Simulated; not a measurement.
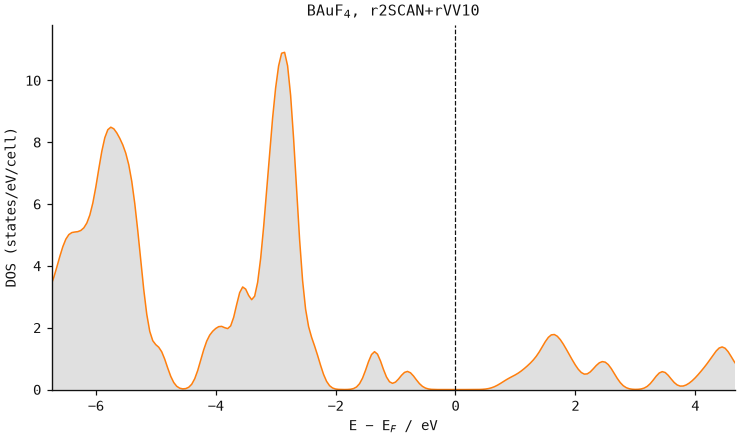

Write a caption that states what the plot shows.

Density of states of BAuF4, space group C2/m, 6 atoms in the cell, CaPbI4-12 type type. Computed with an electronic-structure code: DFT, r2SCAN+rVV10, plane waves, PAW, no spin polarisation, 10×10×6 k mesh, Fermi-Dirac smearing of 0.03 eV. Energies are counted from the Fermi level. The curve is built from the levels of the k mesh with Gaussians 0.3 eV wide, which also blur the band edges.

There is a gap; over the k points computed it is 1.40 eV (indirect; the smallest direct gap is 3.24 eV). Within the window shown, the tallest peak of the filled states lies 2.1 eV under the valence-band top, at about 11 states per eV and cell.

Spin-orbit coupling is left out, which matters for Au.

Cost: the r2SCAN+rVV10 single point behind this (6 atoms in its input) took 36 s of wall time on 2 threads of Arm Neoverse V2. The host was shared, and the program was a development build.
